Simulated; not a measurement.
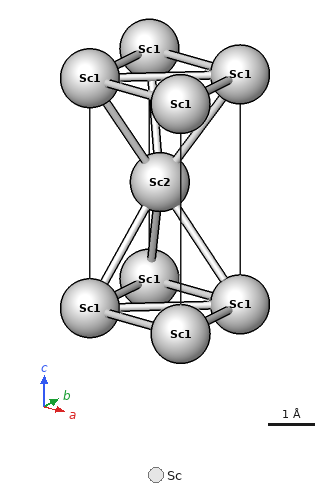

The input geometry (ball-and-stick view of the cell of the calculation, seen slightly off an axis; atoms are numbered from 1 in the order of the input). Near neighbours in the crystal (not all of them lie inside the picture): Sc has 12 Sc at 3.22 to 3.32 Å.

# Sc: single-point calculation

The run: single-point calculation of Sc (2 atoms in the cell). Method and program: DFT PBE, scalar-relativistic, plane waves, PAW, no spin polarisation.

The structure was built on a prototype by a generator; it need not be a known phase. It belongs to a series of runs on one base structure; here: the reference on a denser mesh. Figures and captions count atoms from 1; the log counts them from 0 in places.

Output:
```
Engine: dft, aarch64-unknown-linux-gnu
Pseudopotentials: kind: paw
Pseudopotential: Sc, paw, valence charge 11, recommended cutoff 420 eV (normal), Sc.paw
Functional definition: PBE
  parameter kappa = 0.804
  parameter beta = 0.06672455060314922
  exchange = pbe_x(kappa = kappa, mu = beta*pi^2/3)
  correlation = pbe_c(beta = beta)
Crystal: 2 atoms, lattice volume = 49.248 Å³
Basis set: ecut = 420 eV, 965 PW (Γ), exchange–correlation on 48×48×72 points (8 copies of the dense FFT grid, shifted against one another)
Bands: 15, of which v1, the nominal top of the filled ones, is band 11 counted from 1 (10 counted from 0)
Symmetry: 24 space group operations
Space group: P63/mmc (ITA 194), of the structure as read, at distance tolerance 3.7e-5 Å
k-points: 432 of 7056
Non-local potential: Sc, projectors of the file, l = 0: 3, l = 1: 2, l = 2: 3, l = 3: 1
PAW form: soft (Blöchl's): semilocal exchange-correlation on the pseudo side does not see the compensation charge
PAW one-centre angular grid: Sc, 590 points (default); XC on 64 Gauss nodes
Initial density: superposition of atomic densities (neutral atoms: chi_scale 0, normalization atom), corrected by the library's trained network
Initial wavefunctions: pseudopotential atomic-orbital guess
Functional: x = pbe(κ = 0.804, μ = 0.2195149727645171), c = pbe(β = 0.06672455060314922)
SCF iter   1: F=—  HF=-4271.628809 eV  |F-HF|=—  |Δ(HF+E_count)|=         —  Δρ=2.12e-3  dr2=2.11e-3  ethr=1.77e-3  ⟨swp⟩=3.1  Hψ=26597  notcnv=0
preconditioner: auto → none  [metal: Δε(μ)=0.004 eV  Ē_g=2.498 eV  σ=0.100 eV  W_gap=0.02  n_scr=8 (ndim 8)  ℏωp=13.0 eV  f_vac=0.000  D(μ)=4.16/eV (n_scr^D=42)  sad-step TF]
SCF iter   2: F=—  HF=-4271.628042 eV  |F-HF|=—  |Δ(HF+E_count)|=   7.67e-4  Δρ=1.29e-3  dr2=8.88e-4  ethr=9.61e-6  ⟨swp⟩=1.0  Hψ=10011  notcnv=0
SCF iter   3: F=—  HF=-4271.628029 eV  |F-HF|=—  |Δ(HF+E_count)|=   1.34e-5  Δρ=1.29e-4  dr2=7.72e-6  ethr=4.04e-6  ⟨swp⟩=2.0  Hψ=7726  notcnv=0
SCF iter   4: F=—  HF=-4271.627983 eV  |F-HF|=—  |Δ(HF+E_count)|=   4.63e-5  Δρ=2.88e-5  dr2=3.64e-7  ethr=3.51e-8  ⟨swp⟩=2.4  Hψ=10905  notcnv=0
iter 5 did not close the SCF: its close was put off for the readings that it lacked (scf_convergence_deferred on its scf_iter line)
SCF iter   5: F=-4271.627982 eV  HF=-4271.627982 eV  |F-HF|=3.32e-9  |Δ(HF+E_count)|=   5.86e-8  Δρ=5.20e-6  dr2=5.84e-9  ethr=1.66e-9  ⟨swp⟩=2.1  Hψ=10727  notcnv=0
SCF iter   6: F=-4271.627982 eV  HF=-4271.627982 eV  |F-HF|=1.33e-10  |Δ(HF+E_count)|=   4.12e-9  Δρ=8.30e-7  dr2=1.98e-10  ethr=2.65e-11  ⟨swp⟩=1.2  Hψ=20043  notcnv=0
SCF 1 converged in 6 iterations: F = -4271.627982 eV  dr2 = 1.98e-10
  greatest PAW one-centre occupation: 0.998 electrons in one spin orbital (limit 2), on the Sc atom at site 1 (counted from 0), in its partial waves of l = 0
SCF converged after 6 iterations
Free energy (F): -4271.627982 eV
Harris-Foulkes:  -4271.627982 eV  (|F-HF|=1.33e-10)
Internal energy: -4271.607070 eV  (E = F + TS)
E sigma→0 (E₀):  -4271.617526 eV
Entropy (-TS):   -0.020912 eV (-10.456 meV/atom)
Fermi energy:    9.266374 eV
--- Per-component energies (eV) ---
  E_band       = -337.264260
  E_kinetic    = 520.588428
  E_local      = -1686.194515  (includes V_loc(G=0)·N_el)
  E_nonlocal   = 166.428865
  E_hartree    = 575.728833
  E_xc         = -208.076590
  E_vxc        = -257.511526  (∫ρ·V_xc dr)
  E_paw        = -1910.933909  (= ΣΔE_a)
  E_vpaw       = -232.032747  (= ΣTr[D̂ρ^β])
  E_aug_tail   = 0.000021  (compensation charges beyond the density's cutoff)
  E_ewald      = -1729.148203
  E_smearing   = -0.020912  (= −TS)
  E_closure    = -0.000000  (closes the sum)
  Σ components = -4271.627982   (vs F -4271.627982, Δ=0.00e0)
--- Forces (eV/Å), atoms counted from 1 ---
  atom   1  Sc    -0.00000000    -0.00000000     0.00000000
  atom   2  Sc     0.00000000     0.00000000     0.00000000
  max |Σ_I F_I| component: 2.78e-17 eV/Å
--- Stress (GPa, compression-positive) ---
        0.053702      -0.000000       0.000000
       -0.000000       0.053702       0.000000
        0.000000       0.000000      -0.027438
  P = ⅓ Tr σ = 0.0267 GPa (0.267 kbar)
--- Band table (eV; the first three rows and the last of 432) ---
  k-point 0: bands = ["-40.1484", "-40.0770", "-18.9742", "-18.6334", "-18.6334", "-18.5664", "-18.5664", "-18.5367", "4.1427", "7.6354", "9.8809", "10.8585", "10.8585", "11.1219", "11.3088"]
  k-point 1: bands = ["-40.1477", "-40.0777", "-18.9701", "-18.6327", "-18.6327", "-18.5670", "-18.5670", "-18.5411", "4.1693", "7.5983", "9.8674", "10.8419", "10.8419", "11.1039", "11.2914"]
  k-point 2: bands = ["-40.1457", "-40.0797", "-18.9581", "-18.6308", "-18.6308", "-18.5690", "-18.5690", "-18.5540", "4.2487", "7.4857", "9.8383", "10.8027", "10.8027", "11.0506", "11.2424"]
  k-point 431: bands = ["-40.0765", "-40.0765", "-18.8839", "-18.8839", "-18.7782", "-18.7782", "-18.6104", "-18.6104", "8.8591", "8.8591", "9.1364", "9.1364", "9.5286", "9.5286", "11.6594"]
```

This output came from the following input.

The input:
```yaml
crystal:
  lattice:
    - [3.3180478151, 2.918e-07, 0.0]
    - [-1.6590241603, 2.873513553, 0.0]
    - [0.0, 0.0, 5.1652704294]
  atoms:
    - { symbol: Sc, position: [0.0, 0.0, 0.0] }
    - { symbol: Sc, position: [0.3333333333, 0.6666666667, 0.5] }
basis:
  ecutwfc: 420
kpoints:
  mp_grid: { grid: [21, 21, 16] }
hamiltonian:
  xc: pbe
scf:
  occupations: { method: gaussian, width: 0.1 }
output:
  forces: true
  stress: true
  eigenvalues: true
```

Command:
```bash
dft run input.yaml --threads 1 --pin off --max-ram 2560MiB --backend cpu --events-out ev --progress --plain --runs-dir out
```

Key numbers:

| quantity | value |
| --- | --- |
| outcome | converged |
| space group (tolerance 0.01 Å) | P6₃/mmc (194) |
| electrons treated | 22 |
| free energy | −4271.6280 eV |
| Fermi energy | 9.266 eV |
| gap on the k-point mesh | none (metallic) |
| pressure | 0.03 GPa |
| largest force (length of the vector) | under 0.001 eV/Å |
| hardware | 1 thread of Arm Neoverse V2, 24 GiB of memory available, shared host |
| wall time | 11 s |
| peak memory | 0.52 GiB |
